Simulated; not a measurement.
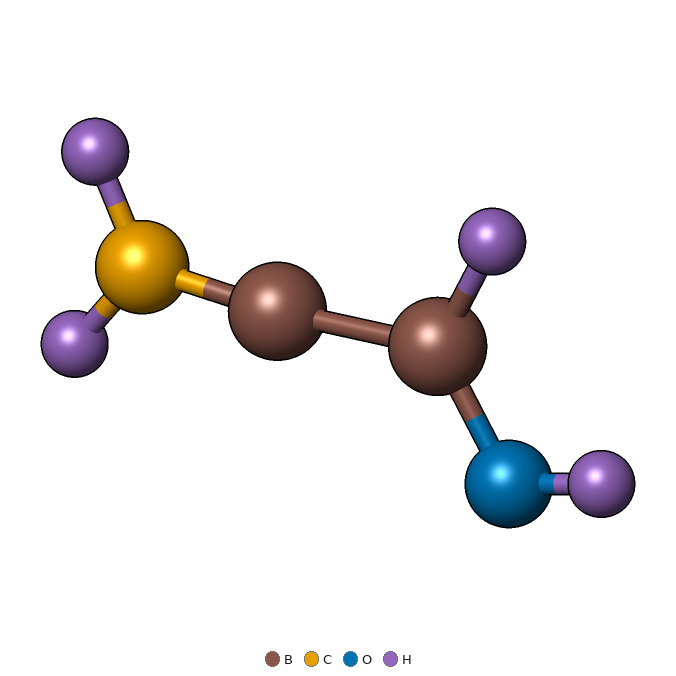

Every bond is drawn as one stick, whatever its order.

Computed geometry: PBE-D4/def2-SVP optimisation. No frequency run is at hand to confirm it as a minimum.

Description:

It has 8 atoms: 1 carbon, 4 hydrogen, 2 boron and 1 oxygen (CH4B2O). The point group is Cs. All atoms lie on one plane. Coordination: 1 B linear; 1 C trigonal planar; 1 B trigonal planar; 1 O bent.

Time and hardware: the calculation behind this (8 atoms in its input) took 26 s of wall time on 2 threads of Arm Neoverse V2. The host was shared with other jobs. The program was a development build.
